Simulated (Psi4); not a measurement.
C2Cl2F2: single-point calculation

System: C2Cl2F2, SMILES FC(Cl)=C(F)Cl.
Method: wB97X-D/def2-SVP, RKS (Psi4 1.11).

The geometry comes from this level: PBE0-D4/def2-TZVP.

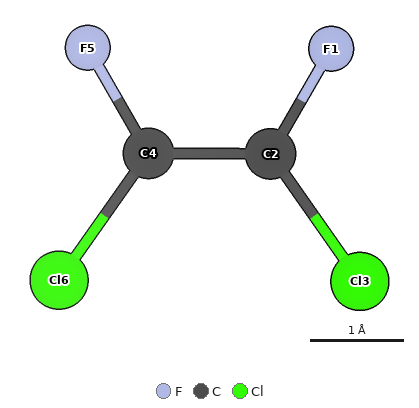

Fig. 1: The structure as given in the input (ball-and-stick view, seen on its broad side; atoms are numbered from 1 in the order of the input).

### Results in brief

| quantity | value |
| --- | --- |
| outcome | converged |
| total energy | −1195.650890 hartree |
| dispersion energy | −0.001219 hartree |
| basis functions | 92 |
| HOMO | −9.10 eV |
| LUMO | 1.77 eV |
| dipole moment | 0.91 D |
| hardware | 1 thread of Intel Xeon (Granite Rapids), 12 GiB of memory available, shared host |
| wall time | 4.8 s |
| peak memory | 0.58 GiB |

### Input file (job.in)
```
memory 1.6 GB

molecule m {
  0 1
  F      0.271900    -1.736800    -0.393100
  C      0.288700    -0.567500     0.224400
  Cl     1.120900    -0.554700     1.696000
  C     -0.320700     0.481300    -0.320400
  F     -0.944200     0.355800    -1.479800
  Cl    -0.381600     2.030800     0.353200
  symmetry c1
}

set {
  basis    def2-SVP
  scf_type df
  guess    gwh
}

E, wfn = energy('wb97x-d', return_wfn=True)
```

Run as:
```bash
psi4 -i job.in -o job.out -n 1
```

### The program's output
```
Psi4 1.11 release

   => Loading Basis Set <=

    Name: DEF2-SVP
    Role: ORBITAL
    Keyword: BASIS

   => WB97X-D: Empirical Dispersion <=

    Chai and Head-Gordon Dispersion Correction

        s6 =       1.000000

         ---------------------------------------------------------
                                   SCF
                              RKS Reference
                        1 Threads,   1525 MiB Core
         ---------------------------------------------------------

  ==> Geometry <==

    Molecular point group: c1
    Full point group: C1

    Geometry (in Angstrom), charge = 0, multiplicity = 1:

       Center              X                  Y                   Z               Mass
    ------------   -----------------  -----------------  -----------------  -----------------
         F            0.175671604723    -1.921333435296    -0.657807567302    18.998403162730
         C            0.192471604723    -0.752033435296    -0.040307567302    12.000000000000
         CL           1.024671604723    -0.739233435296     1.431292432698    34.968852682000
         C           -0.416928395277     0.296766564704    -0.585107567302    12.000000000000
         F           -1.040428395277     0.171266564704    -1.744507567302    18.998403162730
         CL          -0.477828395277     1.846266564704     0.088492432698    34.968852682000

  Running in c1 symmetry.

  Rotational constants: A =      0.10409  B =      0.06353  C =      0.03945 [cm^-1]
  Rotational constants: A =   3120.55811  B =   1904.57880  C =   1182.72378 [MHz]
  Nuclear repulsion =  354.431299332102242

  Charge       = 0
  Multiplicity = 1
  Electrons    = 64
  Nalpha       = 32
  Nbeta        = 32

  ==> Algorithm <==

  SCF Algorithm Type is DF.
  DIIS enabled.
  MOM disabled.
  Fractional occupation disabled.
  Guess Type is GWH.
  Energy threshold   = 1.00e-06
  Density threshold  = 1.00e-06
  Integral threshold = 1.00e-12

  ==> Primary Basis <==

  Basis Set: DEF2-SVP
    Blend: DEF2-SVP
    Number of shells: 40
    Number of basis functions: 92
    Number of Cartesian functions: 98
    Spherical Harmonics?: true
    Max angular momentum: 2

  ==> DFT Potential <==

   => LibXC <=

    Version 7.1.2

   => Composite Functional: WB97X-D <=

    wB97X-D Hyb-GGA Exchange-Correlation Functional

    Deriv               =              1
    GGA                 =           TRUE
    Meta                =          FALSE

    Exchange Hybrid     =           TRUE
    MP2 Hybrid          =          FALSE

   => Exchange-Correlation Functionals <=

    1.0000   wB97X-D range-separated functional

   => Exact (HF) Exchange <=

    0.7780            HF,LR [omega = 0.2000]
    0.2220               HF

   => LibXC Density Thresholds  <==

    XC_HYB_GGA_XC_WB97X_D:  1.00E-14

   => Molecular Quadrature <=

    Radial Scheme          =       TREUTLER
    Pruning Scheme         =           NONE
    Nuclear Scheme         =       TREUTLER

    Blocking Scheme        =         OCTREE
    BS radius alpha        =              1
    Pruning alpha          =              1
    Radial Points          =             75
    Spherical Points       =            302
    Total Points           =         125704
    Total Blocks           =           1029
    Max Points             =            255
    Max Functions          =             88
    Weights Tolerance      =       1.00E-15

   => Loading Basis Set <=

    Name: (DEF2-SVP AUX)
    Role: JKFIT
    Keyword: DF_BASIS_SCF

  ==> Integral Setup <==

  DFHelper Memory: AOs need 0.105 GiB; user supplied 0.868 GiB.
  SCF_SUBTYPE=INCORE selected. In-core MEM_DF algorithm will be used.
  Using in-core AOs.

  ==> MemDFJK: Density-Fitted J/K Matrices <==

    J tasked:                   Yes
    K tasked:                   Yes
    wK tasked:                  Yes
    Omega:                2.000E-01
    Memory [MiB]:               888
    Algorithm:                 Core
    Schwarz Cutoff:           1E-12
    Mask sparsity (%):       4.3951
    Fitting Condition:        1E-10

   => Auxiliary Basis Set <=

  Basis Set: (DEF2-SVP AUX)
    Blend: DEF2-UNIVERSAL-JKFIT
    Number of shells: 176
    Number of basis functions: 560
    Number of Cartesian functions: 674
    Spherical Harmonics?: true
    Max angular momentum: 4

  Cached 100.0% of DFT collocation blocks in 0.250 [GiB].

  Minimum eigenvalue in the overlap matrix is 2.0480733345E-03.
  Reciprocal condition number of the overlap matrix is 4.8511644608E-04.
    Using symmetric orthogonalization.

  ==> Pre-Iterations <==

  SCF Guess: Generalized Wolfsberg-Helmholtz applied to core Hamiltonian.

   -------------------------------------------------------
    Irrep   Nso     Nmo     Nalpha   Nbeta   Ndocc  Nsocc
   -------------------------------------------------------
     A         92      92      32      32      32       0
   -------------------------------------------------------
    Total      92      92      32      32      32       0
   -------------------------------------------------------

  ==> Iterations <==

                           Total Energy        Delta E     RMS |[F,P]|

   @DF-RKS iter   1: -1165.19904687375538   -1.16520e+03   1.44802e-01 ADIIS
   @DF-RKS iter   2: -1134.45146531759246    3.07476e+01   8.02805e-02 DIIS/ADIIS
   @DF-RKS iter   3: -1187.07446509220404   -5.26230e+01   4.52084e-02 DIIS/ADIIS
   @DF-RKS iter   4: -1192.19709336563756   -5.12263e+00   3.30414e-02 DIIS/ADIIS
   @DF-RKS iter   5: -1194.96165275620478   -2.76456e+00   1.43229e-02 DIIS/ADIIS
   @DF-RKS iter   6: -1195.62956490526767   -6.67912e-01   2.40873e-03 DIIS/ADIIS
   @DF-RKS iter   7: -1195.65023951144735   -2.06746e-02   3.63190e-04 DIIS/ADIIS
   @DF-RKS iter   8: -1195.65071136961910   -4.71858e-04   2.03984e-04 DIIS/ADIIS
   @DF-RKS iter   9: -1195.65086510287529   -1.53733e-04   7.67406e-05 DIIS
   @DF-RKS iter  10: -1195.65088866005681   -2.35572e-05   1.44107e-05 DIIS
   @DF-RKS iter  11: -1195.65088958946376   -9.29407e-07   2.86571e-06 DIIS
   @DF-RKS iter  12: -1195.65088962833283   -3.88691e-08   1.42560e-06 DIIS
   @DF-RKS iter  13: -1195.65088963621156   -7.87873e-09   5.06036e-07 DIIS
  Energy and wave function converged.

  ==> Post-Iterations <==

   Electrons on quadrature grid:
      Ntotal   =   64.0000017744 ; deviation = 1.774e-06

    Orbital Energies [Eh]
    ---------------------

    Doubly Occupied:

       1A   -101.717804     2A   -101.717748     3A    -24.864668
       4A    -24.864535     5A    -10.453436     6A    -10.452636
       7A     -9.626539     8A     -9.626496     9A     -7.380654
      10A     -7.380629    11A     -7.370231    12A     -7.370226
      13A     -7.370209    14A     -7.370195    15A     -1.366992
      16A     -1.349627    17A     -1.030011    18A     -0.989447
      19A     -0.862281    20A     -0.719496    21A     -0.686140
      22A     -0.648649    23A     -0.623251    24A     -0.595775
      25A     -0.579862    26A     -0.534577    27A     -0.504088
      28A     -0.477616    29A     -0.454349    30A     -0.449366
      31A     -0.423712    32A     -0.334314

    Virtual:

      33A      0.065207    34A      0.099597    35A      0.135904
      36A      0.162932    37A      0.337133    38A      0.352806
      39A      0.411333    40A      0.522599    41A      0.525319
      42A      0.526323    43A      0.537042    44A      0.616877
      45A      0.646130    46A      0.676806    47A      0.726903
      48A      0.774888    49A      0.813622    50A      0.813714
      51A      0.824493    52A      0.831043    53A      0.848924
      54A      0.849418    55A      0.875779    56A      0.885119
      57A      0.916577    58A      0.954296    59A      0.987151
      60A      1.028389    61A      1.057061    62A      1.158278
      63A      1.214895    64A      1.230270    65A      1.280143
      66A      1.337380    67A      1.392560    68A      1.458796
      69A      1.478266    70A      1.525927    71A      1.598524
      72A      1.657527    73A      1.812069    74A      1.885209
      75A      1.919366    76A      1.974687    77A      2.007461
      78A      2.031207    79A      2.229238    80A      2.307250
      81A      2.459403    82A      2.692142    83A      3.117150
      84A      3.131539    85A      3.136558    86A      3.193419
      87A      3.330858    88A      3.383090    89A      3.427142
      90A      3.592315    91A      3.835412    92A      3.962351

    Final Occupation by Irrep:
              A
    DOCC [    32 ]
    NA   [    32 ]
    NB   [    32 ]

  @DF-RKS Final Energy: -1195.65088963621156

   => Energetics <=

    Nuclear Repulsion Energy =            354.4312993321022418
    One-Electron Energy =               -2356.0132411499698719
    Two-Electron Energy =                 869.6583490662670783
    DFT Exchange-Correlation Energy =     -63.7260777381669428
    Empirical Dispersion Energy =          -0.0012191464441531
    VV10 Nonlocal Energy =                  0.0000000000000000
    Total Energy =                      -1195.6508896362115593

Computation Completed

Properties will be evaluated at   0.000000,   0.000000,   0.000000 [a0]

Properties computed using the SCF density matrix

 Multipole Moments:

 ------------------------------------------------------------------------------------
     Multipole            Electronic (a.u.)      Nuclear  (a.u.)        Total (a.u.)
 ------------------------------------------------------------------------------------

 L = 1.  Multiply by 2.5417464519 to convert [e a0] to [Debye]
 Dipole X            :         -0.2155294            0.3151736            0.0996442
 Dipole Y            :         -0.4359670            0.6375183            0.2015512
 Dipole Z            :         -0.5983262            0.8749729            0.2766466
 Magnitude           :                                                    0.3564902

 ------------------------------------------------------------------------------------

	total time  =          4 seconds =       0.07 minutes

    Psi4 run time: 0:00:03.96
```

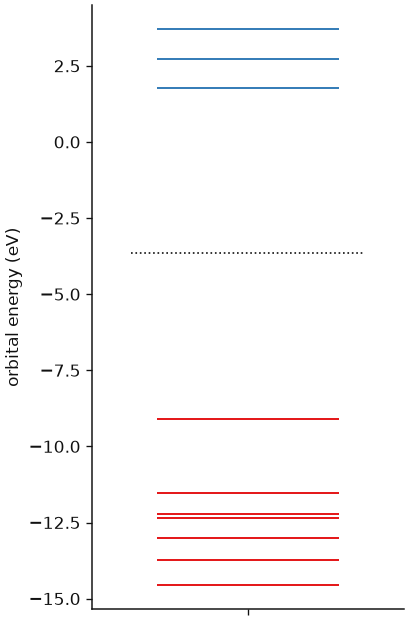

Fig. 2: Orbital energies near the frontier; the dotted line parts filled from empty levels, and levels within 0.02 eV of each other stand side by side. Highest filled −9.10 eV, lowest empty 1.77 eV, 10.87 eV apart.
